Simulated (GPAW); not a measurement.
**Anisotropy of zigzag Fe chain, bond 2.458 A**

Aim: the anisotropy of zigzag Fe chain, bond 2.458 A from the Kohn–Sham states of one collinear run.

Program: GPAW 26.7.0. Level of theory: PBE; plane waves with GPAW's PAW setups, scalar-relativistic. Results are calculated unless marked as measured.

### Step 1. The structure

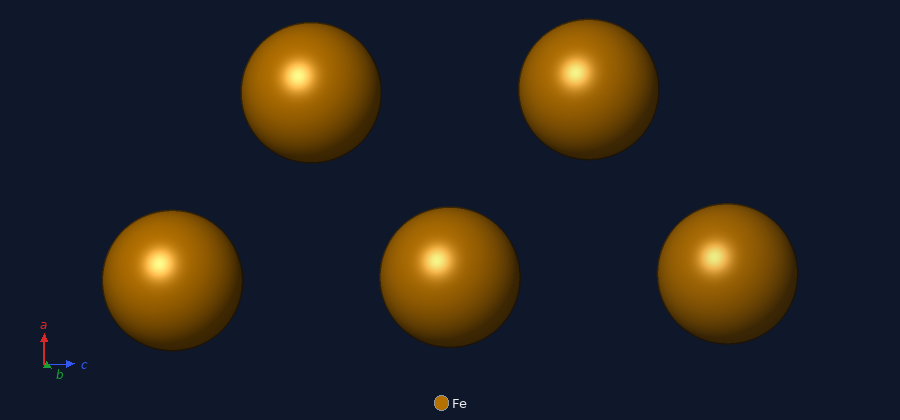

The starting structure, seen from the side, with the c axis across the page (iron orange). 1×1×2 cells are drawn. Some periodic images of atoms are drawn too.

The cell holds 2 atoms: 2 Fe. Cell: a = 12.000 Å, b = 12.000 Å, c = 2.950 Å, α = 90.0°, β = 90.0°, γ = 90.0°. model lattice. Vacuum lies along a and b. The structure's axis is c.

### Step 2. Self-consistent state

All later steps read the density of this run.

The input, order1.py:

```python
import json
import numpy as np
from ase import Atoms
from ase.parallel import paropen, parprint
from gpaw import GPAW

atoms = Atoms(['Fe', 'Fe'],
    cell=[[12.0, 0.0, 0.0],
         [0.0, 12.0, 0.0],
         [0.0, 0.0, 2.9496]],
    scaled_positions=[[0.41806667, 0.5, 0.0],
         [0.58193333, 0.5, 0.5]],
    pbc=True,
    magmoms=[2.8, 2.8])
atoms.calc = GPAW(mode={'name': 'pw', 'ecut': 550},
    xc='PBE',
    kpts={'size': (1, 1, 10), 'gamma': True},
    occupations={'name': 'fermi-dirac', 'width': 0.05},
    convergence={'density': 1e-05, 'energy': 1e-05},
    maxiter=200,
    txt='order1.txt')
e = atoms.get_potential_energy(force_consistent=True)
res = {'free_energy': e, 'energy_sigma0': atoms.get_potential_energy(), 'fermi_energy': atoms.calc.get_fermi_level()}
res['moments'] = atoms.get_magnetic_moments().tolist()
res['total'] = atoms.get_magnetic_moment()
parprint('site moments (muB):', np.round(res['moments'], 3))
parprint(f"total moment: {res['total']:.3f} muB")
parprint(f'free energy: {e:.6f} eV')
atoms.calc.write('order1.gpw')
with paropen('results.json', 'w') as f:
    json.dump(res, f)
```

On the command line:

```console
$ OMP_NUM_THREADS=1 python3 order1.py > order1.log
```

What it wrote:

```text
site moments (muB): [3.055 3.055]
total moment: 6.800 muB
free energy: -12.983574 eV

--- order1.txt ---
Input parameters:
  mode=PW(ecut=550),
  convergence={'density': 1e-05, 'energy': 1e-05},
  kpts=MonkhorstPack(size=(1, 1, 10), gamma=True),
  maxiter=200,
  occupations=Occupations(name='fermi-dirac', width=0.05),
  xc=XC(name='PBE')

Diagonalizing LCAO Hamiltonian
Converting LCAO to pw mode
        .----------------------------.
       /|                            |
      / |                            |
     /  |                            |
    /   .----------------------------.
   /   /                            /
  /   /              Fe            /
 *   /                            /
 |  /            Fe              /
 | /                            /
 |/                            /
 *----------------------------*

Atoms  # Å, Bohr magnetons
|   | symbol |        x |        y |        z |    initial magnetic moments |
|---|--------|----------|----------|----------|-----------------------------|
| 0 |     Fe | 5.016800 | 6.000000 | 0.000000 | ( 0.0000,  0.0000,  2.8000) |
| 1 |     Fe | 6.983200 | 6.000000 | 1.474800 | ( 0.0000,  0.0000,  2.8000) |

Unit cell  # Å
| periodic |         x |         y |        z |   lengths |    angles |
|----------|-----------|-----------|----------|-----------|-----------|
|      yes | 12.000000 |  0.000000 | 0.000000 | 12.000000 | 90.000000 |
|      yes |  0.000000 | 12.000000 | 0.000000 | 12.000000 | 90.000000 |
|      yes |  0.000000 |  0.000000 | 2.949600 |  2.949600 | 90.000000 |

Number of symmetries: 4

BZ-sampling:
  Number of BZ points: 10
  Number of IBZ points: 6

  Monkhorst-Pack size: [1, 1, 10]
  Monkhorst-Pack shift: [0.0, 0.0, 0.05]

Plane wave coefficients: 12515
Cutoff: 550.0 eV

Spin-components: 2 (collinear spins)
Bands:           17
Projectors:      12
Spin-degeneracy: 1
Datatype:        complex128

Parallelization:
  kpt:    1
  domain: 1
  band:   1

Density:
  Valence electrons: 16.0
  Components: 2
  Grid points: [70 70 16]
  Charge: 0.0  # |e|

Potential:
  Grid points: [70 70 16]

[... setups left out ...]
Reference energy: -69238.909200  # eV

eigensolver:
  PPCG
  Converge bands: occupied
  niter=2

density mixing:
  MSR1-Mixer
  Pratt-step length: 0.05
  Maximum mixing coefficient: 0.75
  Old densities: 10
  SVD Regularization: 0.005
  Good broyden scale: 1.0
  Trust region scale: 1.0
  Backstep threshold: 4.0
  History deletion threshold: 6.0
  Fourier metric: weight=20.0, sigma=0.015

occupation numbers:
  Fermi-Dirac:
    width: 0.0500  # eV

poisson solver:
  ecut: 4400.0  # eV

xc functional:
  name: PBE with 2 nearest neighbor stencil

convergence criteria:
- Maximum integral of absolute [dens]ity change: 1e-05 electrons / valence electron
- Maximum [total energy] change in last 3 cyles: 1e-05 eV / valence electron
- Maximum integral of absolute [eigenst]ate change: 4e-08 eV^2 / valence electron
maximum number of iterations: 200

SCF iterations
|iter     |      energy | eigst |  dens |  magmom |
|---------|-------------|-------|-------|---------|
|iter:   1|       0s |  -14.619961 | +0.10 |       |  +5.6099|
|iter:   2|       3s |  -13.933617 | -1.29 | -0.63 |  +5.6191|
|iter:   3|       6s |  -12.888426 | -0.19 | -0.68 |  +5.7046|
|iter:   4|       9s |  -12.847804 | -0.96 | -0.83 |  +6.0251|
|iter:   5|      11s |  -13.897037 | -1.23 | -1.03 |  +6.1991|
|iter:   6|      14s |  -23.044005 | -0.02 | -0.50 |  +6.1131|
|iter:   7|      17s |  -18.238441 | +0.42 | -0.15 |  +5.8609|
|iter:   8|      20s |  -12.811536 | -0.62 | -0.23 |  +5.9471|
|iter:   9|      23s |  -12.915222 | -2.02 | -1.03 |  +6.2962|
|iter:  10|      26s |  -12.960360 | -1.96 | -1.22 |  +6.6363|
|iter:  11|      30s |  -12.954910 | -2.84 | -1.51 |  +6.5707|
|iter:  12|      33s |  -12.956014 | -3.47 | -1.55 |  +6.5387|
|iter:  13|      36s |  -12.966732 | -2.93 | -1.55 |  +6.6293|
|iter:  14|      40s |  -12.966392 | -4.45 | -1.77 |  +6.6181|
|iter:  15|      43s |  -12.976968 | -3.07 | -1.74 |  +6.6880|
|iter:  16|      47s |  -12.969638 | -3.27 | -1.56 |  +6.6999|
|iter:  17|      50s |  -12.970881 | -3.26 | -1.90 |  +6.8012|
|iter:  18|      55s |  -12.972279 | -3.42 | -2.05 |  +6.7896|
|iter:  19|      59s |  -12.972284 | -4.59 | -2.12 |  +6.7917|
|iter:  20|      63s |  -12.972626 | -4.24 | -2.26 |  +6.8017|
|iter:  21|      66s |  -12.972623 | -5.26 | -2.86 |  +6.8014|
|iter:  22|      70s |  -12.972624c| -5.75 | -3.00 |  +6.8005|
|iter:  23|      74s |  -12.972626c| -6.36 | -3.41 |  +6.7998|
|iter:  24|      78s |  -12.972628c| -6.65 | -3.80 |  +6.7998|
|iter:  25|      81s |  -12.972629c| -7.51c| -4.31 |  +6.7997|
|iter:  26|      82s |  -12.972629c| -7.72c| -4.63 |  +6.7997|
|iter:  27|      84s |  -12.972629c| -7.81c| -4.52 |  +6.7997|
|iter:  28|      86s |  -12.972629c| -7.88c| -4.76 |  +6.7997|
|iter:  29|      88s |  -12.972629c| -8.25c| -5.27c|  +6.7997|

Converged in 29 steps
Energy contributions relative to reference atoms: (reference = -69238.909200)

Energy contributions:
  Kinetic:          21.312052
  Coulomb:         -17.645389
  Zero:             -0.058227
  External:          0.000000
  Xc:              -16.570120
  Entropy:          -0.021890
  Spinorbit:         0.000000
  ----------------------------
  Free energy:     -12.983574
  Extrapolated:    -12.972629

dipole moment: (-0.000114, -0.000118, -7.126776)  # |e|*Ang

Total magnetic moment: (0.000000, 0.000000, 6.799700)

Local magnetic moments
|        x |        y |        z |
|----------|----------|----------|
| 0.000000 | 0.000000 | 3.054511 |  # Fe   0
| 0.000000 | 0.000000 | 3.054512 |  # Fe   1

Fermi level: -2.912
Eigenvalues  # (at kpt = [0.000, 0.000, 0.000])
| band index |      eig [eV] | occ [0-1] |      eig [eV] | occ [0-1] |
|------------|---------------|-----------|---------------|-----------|
|          0 |        -7.474 |     1.000 |        -6.811 |     1.000 |
|          1 |        -6.752 |     1.000 |        -4.591 |     1.000 |
|          2 |        -6.054 |     1.000 |        -3.619 |     1.000 |
|          3 |        -5.907 |     1.000 |        -3.174 |     0.995 |
|          4 |        -5.729 |     1.000 |        -3.026 |     0.907 |
|          5 |        -5.461 |     1.000 |        -2.377 |     0.000 |
|          6 |        -5.304 |     1.000 |        -2.347 |     0.000 |
|          7 |        -5.244 |     1.000 |        -2.263 |     0.000 |
|          8 |        -5.158 |     1.000 |        -2.034 |     0.000 |
|          9 |        -4.932 |     1.000 |        -2.026 |     0.000 |
|         10 |        -4.182 |     1.000 |        -1.849 |     0.000 |
|         11 |        -4.021 |     1.000 |        -1.523 |     0.000 |
|         12 |        -2.162 |     0.000 |        -1.219 |     0.000 |
|         13 |        -1.191 |     0.000 |        -0.500 |     0.000 |
|         14 |         0.315 |     0.000 |         0.738 |     0.000 |
|         15 |         0.604 |     0.000 |         1.049 |     0.000 |
|         16 |         1.286 |     0.000 |         1.530 |     0.000 |

No gap
No difference between direct/indirect transitions
```

Run time: 95 s. Hardware: 1 MPI rank of AMD EPYC 7R43, shared host; peak memory 0.38 GiB.

Spin moment in the augmentation sphere by atom:

| atom | spin moment in the augmentation sphere (μB) |
| --- | --- |
| Fe1 | 3.05 |
| Fe2 | 3.05 |

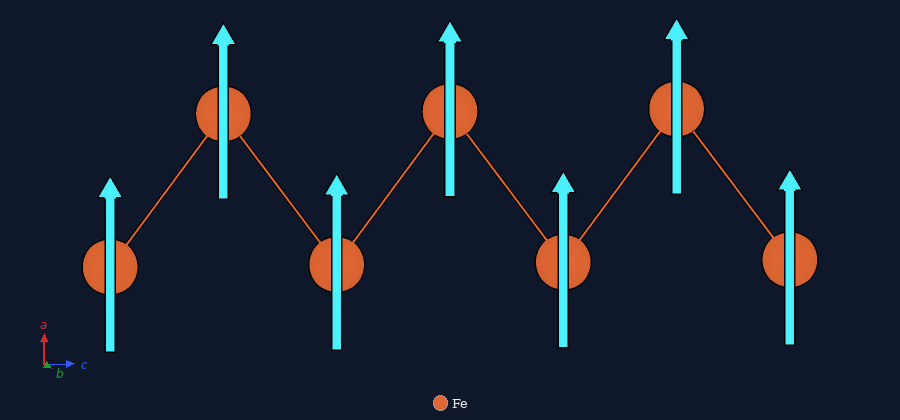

Spin moment in the augmentation sphere as arrows, the longest 3.05 μB. Up and down stand for the sign. Arrows give size and sign along the axis of quantisation, drawn up and down the page. 1×1×3 cells are drawn. Some periodic images of atoms are drawn too.

This step gave:

- magnetization: 6.800 μB
- final state: ferromagnetic

After 29 cycles the largest moment stands at 3.05 μB.

### Step 3. More states at fixed density

The steps that follow sum over empty states, which the ground-state run does not converge; 18 states a spin are converged here at the frozen density and written with their wave functions.

It starts from the saved density of the lowest of the states tried.

The input, nscf.py:

```python
from gpaw import GPAW

calc = GPAW('order1.gpw').fixed_density(
    kpts={'size': (1, 1, 12), 'gamma': True},
    nbands=22,
    convergence={'bands': 18, 'eigenstates': 1e-9},
    parallel={'domain': 1},
    txt='nscf.txt')
calc.write('nscf.gpw', mode='all')
```

On the command line:

```console
$ OMP_NUM_THREADS=1 python3 nscf.py > nscf.log
```

What it wrote:

```text
Input parameters:
  mode=PW(ecut=550),
  convergence={'bands': 18, 'eigenstates': 1e-09},
  gpts=array([70, 70, 16]),
  kpts=MonkhorstPack(size=(1, 1, 12), gamma=True),
  maxiter=200,
  nbands=22,
  occupations=Occupations(name='fermi-dirac', width=0.05),
  parallel={'domain': 1},
  xc=XC(name='PBE')
```

The job ended after 54 s (1 MPI rank; peak memory 0.42 GiB).

### Step 4. Easy axis by the force theorem

Spin–orbit coupling is added in the basis of the saved states for each direction of the moments. The change in the band energy is the anisotropy energy, with no new self-consistent run.

The input, anisotropy.py:

```python
import json
import numpy as np
from ase.parallel import paropen, parprint
from gpaw import GPAW
from gpaw.spinorbit import soc_eigenstates

calc = GPAW('nscf.gpw')
angles = [[0.0, 0.0], [90.0, 0.0], [90.0, 90.0], [90.0, 45.0], [54.7356, 45.0], [45.0, 0.0], [15.0, 0.0], [30.0, 0.0], [60.0, 0.0], [75.0, 0.0]]  # theta, phi in degrees
res = {'rows': []}
for scale in [1.0]:
    e0 = None
    for theta, phi in angles:
        soc = soc_eigenstates(calc, n2=18, scale=scale, theta=theta, phi=phi)
        e = soc.calculate_band_energy()
        e0 = e if e0 is None else e0
        orbital = soc.get_orbital_magnetic_moments()
        res['rows'].append([scale, theta, phi, 1000 * (e - e0), orbital.tolist()])
        parprint(f'scale {scale} theta {theta:6.1f} phi {phi:6.1f}  dE = {1000 * (e - e0):9.4f} meV  |L| =', np.round(np.linalg.norm(orbital, axis=1), 4))
with paropen('results.json', 'w') as f:
    json.dump(res, f)
```

On the command line:

```console
$ OMP_NUM_THREADS=1 python3 anisotropy.py > anisotropy.log
```

What it wrote:

```text
scale 1.0 theta    0.0 phi    0.0  dE =    0.0000 meV  |L| = [0.1103 0.1103]
scale 1.0 theta   90.0 phi    0.0  dE =    0.4112 meV  |L| = [0.1005 0.1005]
scale 1.0 theta   90.0 phi   90.0  dE =   -0.6332 meV  |L| = [0.1093 0.1093]
scale 1.0 theta   90.0 phi   45.0  dE =   -0.1112 meV  |L| = [0.105 0.105]
scale 1.0 theta   54.7 phi   45.0  dE =   -0.0713 meV  |L| = [0.1067 0.1067]
scale 1.0 theta   45.0 phi    0.0  dE =    0.2102 meV  |L| = [0.1053 0.1053]
scale 1.0 theta   15.0 phi    0.0  dE =    0.0287 meV  |L| = [0.1096 0.1096]
scale 1.0 theta   30.0 phi    0.0  dE =    0.1062 meV  |L| = [0.1078 0.1078]
scale 1.0 theta   60.0 phi    0.0  dE =    0.3118 meV  |L| = [0.1029 0.1029]
scale 1.0 theta   75.0 phi    0.0  dE =    0.3848 meV  |L| = [0.1012 0.1012]
```

The job ended after 3 s (1 MPI rank; peak memory 0.22 GiB).

Theta from the Cartesian z axis, phi from x; spin up lies along the direction. Anisotropy, by row:

| spin-orbit scale | theta (degrees) | phi (degrees) | band energy less that along z (meV a cell) | orbital moment of atom 1 along the direction (μB) | sum of orbital moments along the direction (μB a cell) |
| --- | --- | --- | --- | --- | --- |
| 1 | 0 | 0 | 0 | 0.1103 | 0.2206 |
| 1 | 90 | 0 | 0.4112 | 0.1005 | 0.201 |
| 1 | 90 | 90 | -0.6332 | 0.1093 | 0.2185 |
| 1 | 90 | 45 | -0.1112 | 0.1049 | 0.2098 |
| 1 | 54.74 | 45 | -0.07132 | 0.1066 | 0.2132 |
| 1 | 45 | 0 | 0.2102 | 0.1052 | 0.2104 |
| 1 | 15 | 0 | 0.02869 | 0.1096 | 0.2192 |
| 1 | 30 | 0 | 0.1062 | 0.1077 | 0.2154 |
| 1 | 60 | 0 | 0.3118 | 0.1028 | 0.2056 |
| 1 | 75 | 0 | 0.3848 | 0.1011 | 0.2023 |

### Step 5. Results

```yaml
state: ferromagnetic
largest_site_moment: 3.05 μB
spread_of_the_directions_energies: 1.04 meV a cell
easiest_direction_tried: theta 90°, phi 90°
```

What this shows: About the ferromagnetic state the directions differ by 1.04 meV a cell, with theta 90°, phi 90° easiest. The anisotropy comes from the force theorem at a frozen potential; it needs a check on a finer mesh, and shape anisotropy is not in it.

[Logs and program files are shortened in this print: banners, set-up blocks, solver, clock and traceback lines can be left out without a mark of their own.]

[Logs are printed without paths, hosts, clocks, repeated set-up lines and the standing remarks that a program may print on its own settings, such as how far it seeks lower states.]

[Hosts, paths, dates, database ids (printed as entryN), source tags and the programs' standing remarks are cut or masked in the printed files.]

[Where a cell is said to come from a database of computed structures, the database is the Materials Project.]
